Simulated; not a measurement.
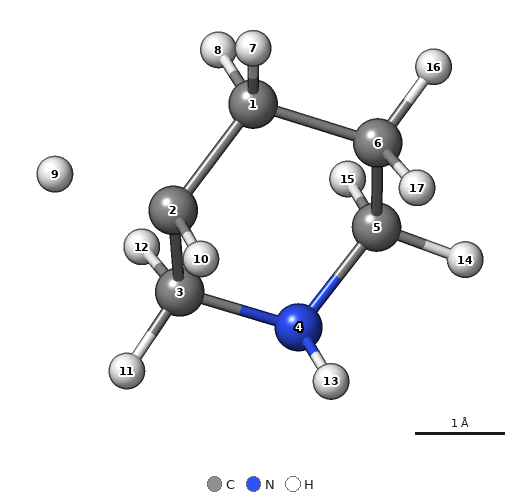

The structure (ball-and-stick view, seen at a tilt; atoms are numbered from 1 in the order of the input). Sticks are drawn by distance; a stretched bond gets none, so the picture shows separate pieces.

## Single-point calculation of C5H11N

C5H11N (piperidine), computed with wB97X/6-31G*, RKS.

A bond length was changed on purpose from its optimised value.

The input:
```yaml
crystal:
  periodic: [false, false, false]
  atoms:
    - {symbol: C, position_ang: [-0.361681, 0.053809, 1.160791]}
    - {symbol: C, position_ang: [0.998289, -0.160261, 0.509371]}
    - {symbol: C, position_ang: [0.834179, -0.552911, -0.955019]}
    - {symbol: "N", position_ang: [0.015439, 0.366449, -1.726529]}
    - {symbol: C, position_ang: [-1.276911, 0.601499, -1.105749]}
    - {symbol: C, position_ang: [-1.195551, 1.039389, 0.352731]}
    - {symbol: H, position_ang: [-0.246831, 0.398539, 2.192481]}
    - {symbol: H, position_ang: [-0.890481, -0.906821, 1.209911]}
    - {symbol: H, position_ang: [1.738960, -1.157360, 1.204750]}
    - {symbol: H, position_ang: [1.582469, 0.767009, 0.568851]}
    - {symbol: H, position_ang: [1.807869, -0.646271, -1.443869]}
    - {symbol: H, position_ang: [0.360589, -1.541851, -1.010279]}
    - {symbol: H, position_ang: [0.504999, 1.247869, -1.832599]}
    - {symbol: H, position_ang: [-1.821251, 1.338229, -1.702989]}
    - {symbol: H, position_ang: [-1.847491, -0.334411, -1.167929]}
    - {symbol: H, position_ang: [-2.201341, 1.133959, 0.775131]}
    - {symbol: H, position_ang: [-0.736161, 2.034899, 0.403291]}
basis:
  gaussian:
    orbitals: 6-31G_st_-spherical.json
accuracy: high
hamiltonian:
  xc: {name: wB97X}
output: {orbitals: {seedname: orbitals}}
```

Hardware: 1 thread of Arm Neoverse V1, 24 GiB of memory available, shared host.

Launch command:
```bash
dft run in.yaml --threads 1 --pin off --max-ram 3480MiB --events-out events.jsonl --progress --plain --runs-dir runs
```

Log:
```
Functional definition: wB97X
  name "wB97X"
  parameter omega = 0.3/bohr
  parameter cx = 0.157706
  parameter cx1 = 0.726479
  parameter cx2 = 1.04760
  parameter cx3 = -5.70635
  parameter cx4 = 13.2794
  parameter css1 = -4.33879
  parameter css2 = 18.2308
  parameter css3 = -31.7430
  parameter css4 = 17.2901
  parameter cos1 = 2.37031
  parameter cos2 = -11.3995
  parameter cos3 = 6.58405
  parameter cos4 = -3.78132
  exchange = spin_sum(e_x_unif_sr(omega)*poly(b97_u_x, 1 - cx, cx1, cx2, cx3, cx4)) + cx*exact_x_sr(omega)
      + exact_x_lr(omega)
  correlation = spin_sum(e_c_pw_same_spin*poly(b97_u_same, 1, css1, css2, css3, css4))
      + integral(e_c_pw_opposite_spin*poly(b97_u_opposite, 1, cos1, cos2, cos3, cos4))
2826 factors; integrals over basis functions are off by at most 3.4e-9 eV
443 factors; integrals over basis functions are off by at most 1.4e-9 eV
mean field evaluation 1: about -6848.0966 eV, gradient 3.8e1 eV
mean field evaluation 2: about -6849.5843 eV, gradient 3.1e1 eV
mean field evaluation 4: about -6851.6046 eV, gradient 1.0e0 eV
mean field evaluation 8: about -6851.8869 eV, gradient 9.7e-2 eV
mean field evaluation 16: about -6851.8870 eV, gradient 3.8e-5 eV
mean field -6851.88695329 eV, -251.8022011575 hartree, gradient 8.8e-8 eV, S^2 0.000000; 0 other end points of the search recorded, 0 dependent functions left out
reference -6851.88695078 eV, -251.8022010652 hartree; 24, 24 occupied and 82, 82 virtual orbitals, 2826 factors
Total energy: -6851.88695078 eV, -251.8022010652 hartree
```

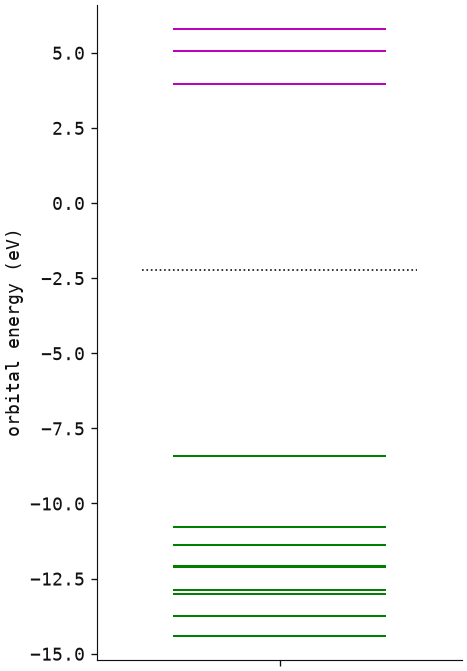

Orbital energies near the frontier; the dotted line parts filled from empty levels, and levels within 0.02 eV of each other stand side by side. Highest filled −8.43 eV, lowest empty 3.95 eV, 12.38 eV apart.

Results in brief:

```csv
quantity,value
outcome,converged
total energy,−251.802201 hartree
basis functions,106
SCF solution under orbital rotations,stable
HOMO,−8.43 eV
LUMO,3.95 eV
wall time,56 s
peak memory,0.78 GiB
```
